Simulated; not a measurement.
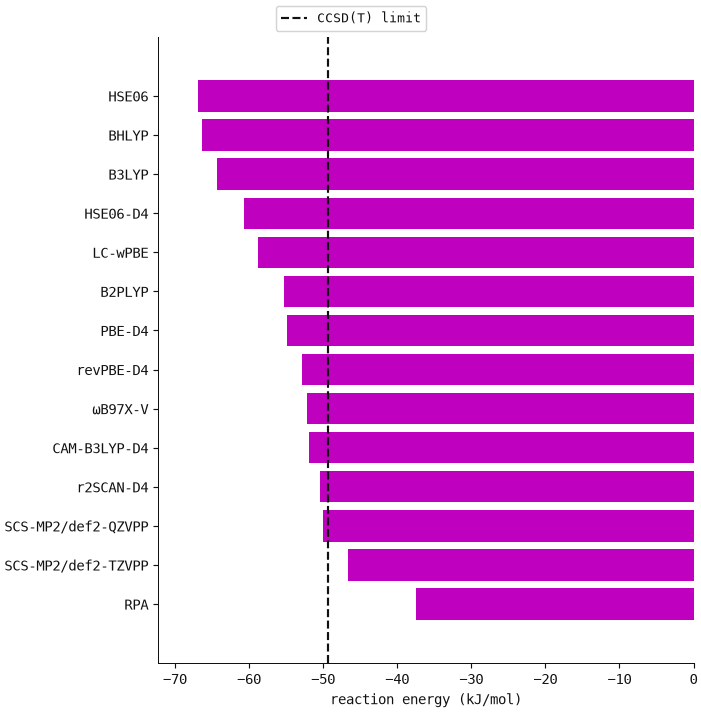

Electronic reaction energy of CH₅BrFGaOSi (FC([SiH3])[O][GaH][Br]) + HCl (Cl) → GaHBrCl ([Cl][GaH][Br]) + CH₅FOSi (OC(F)[SiH3]) (SMILES in brackets) at several levels (functionals in def2-TZVPP unless a basis is named), isolated molecules at PBE0-D4 triple-zeta geometries, minima by their frequencies, no zero-point or thermal terms. The line is frozen-core CCSD(T) at the basis limit (MP2 extrapolated from triple and quadruple zeta, plus CCSD(T) less MP2 in a smaller set). B2PLYP and RPA hold a correlation term that converges slowly with the basis, so part of the distance to the limit is basis error. No dispersion term is added to HSE06, BHLYP, B3LYP, LC-wPBE and B2PLYP. The distance of SCS-MP2/def2-QZVPP and SCS-MP2/def2-TZVPP to the limit includes basis error. The limit lies 5.8 kJ/mol from CCSD(T)/def2-TZVPP, so the line itself is uncertain by a part of that.

### Which level comes closest to the line (CCSD(T) limit), and which misses most?

Closest SCS-MP2/def2-QZVPP (−50.0 kJ/mol), against −49.4 kJ/mol; farthest HSE06 (−66.9 kJ/mol).

### Give the values.

| level | kJ/mol | less CCSD(T) limit |
| --- | --- | --- |
| HSE06 | −66.9 | −17.5 |
| BHLYP | −66.3 | −16.9 |
| B3LYP | −64.4 | −15.0 |
| HSE06-D4 | −60.6 | −11.2 |
| LC-wPBE | −58.8 | −9.4 |
| B2PLYP | −55.3 | −5.9 |
| PBE-D4 | −54.9 | −5.5 |
| revPBE-D4 | −52.9 | −3.5 |
| ωB97X-V | −52.1 | −2.7 |
| CAM-B3LYP-D4 | −51.9 | −2.5 |
| r2SCAN-D4 | −50.4 | −1.0 |
| SCS-MP2/def2-QZVPP | −50.0 | −0.6 |
| SCS-MP2/def2-TZVPP | −46.7 | 2.7 |
| RPA | −37.5 | 11.9 |
| CCSD(T) limit | −49.4 | 0.0 |

Known limits of this run: no scalar relativity up to krypton; outer-core shells are correlated without core-valence functions, which makes the correlated values less sure; one conformer of each flexible molecule.
